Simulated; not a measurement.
**InHCl2O (charge −1): single-point calculation**

- system: InHCl2O, charge −1, multiplicity 2
- method: BLYP/def2-SVP, UKS, core potentials def2-SVP

The geometry was optimised with B3LYP/def2-SVP.

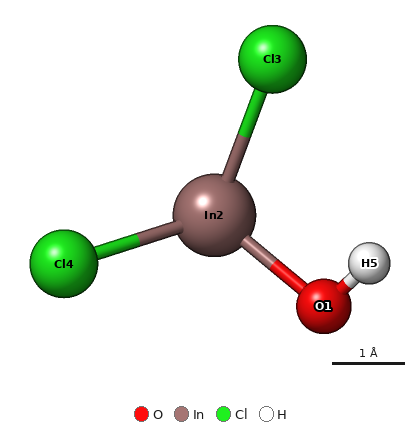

Figure 1. The input geometry (ball-and-stick view, seen on its broad side; atoms are numbered from 1 in the order of the input). Sticks mark near contacts.

## The input
```yaml
crystal:
  periodic: [false, false, false]
  atoms:
    - {symbol: O, position_ang: [-0.385114, 1.536049, 0.002442]}
    - {symbol: In, position_ang: [-0.552383, -0.487355, 0.490372]}
    - {symbol: Cl, position_ang: [1.873885, -1.094648, 0.847848]}
    - {symbol: Cl, position_ang: [-1.449695, -1.734310, -1.498254]}
    - {symbol: H, position_ang: [0.563207, 1.706564, 0.116091]}
basis:
  gaussian:
    orbitals: def2-SVP
total_charge: -1
magnetization:
  spin_polarized: true
  initial_magnetization: 1
hamiltonian:
  xc: {name: BLYP}
```

Run as:
```bash
dft run molecule.yaml --threads 1 --pin off --max-ram 3480MiB --events-out events.jsonl --progress --plain --runs-dir runs
```

## Output
```
Functional definition: BLYP
  name "BLYP"
  parameter beta = 0.0042
  parameter a = 0.04918
  parameter b = 0.132
  parameter c = 0.2533
  parameter d = 0.349
  exchange = b88_x(beta = beta)
  correlation = lyp_c(a = a, b = b, c = c, d = d)
907 factors; their error is unknown
mean field evaluation 1: about -32273.0184 eV, gradient 2.6e1 eV
mean field evaluation 2: about -32210.7365 eV, gradient 1.1e2 eV
mean field evaluation 4: about -32275.2863 eV, gradient 9.1e0 eV
mean field evaluation 8: about -32275.7114 eV, gradient 1.0e-1 eV
mean field evaluation 16: about -32275.7115 eV, gradient 1.2e-5 eV
mean field -32275.71149442 eV, -1186.1105201569 hartree, gradient 1.2e-5 eV, S^2 0.751184; 0 other end points of the search recorded, 0 dependent functions left out
reference -32275.71182396 eV, -1186.1105322671 hartree; 33, 32 occupied and 48, 49 virtual orbitals, 907 factors
Total energy: -32275.71182396 eV, -1186.1105322671 hartree
```

## Key numbers

```csv
quantity,value
outcome,converged
total energy,−1186.110532 hartree
basis functions,81
⟨S²⟩,0.751
SCF solution under orbital rotations,stable
hardware,"1 thread of Arm Neoverse V1, 24 GiB of memory available, shared host"
wall time,3.6 s
peak memory,0.14 GiB
```
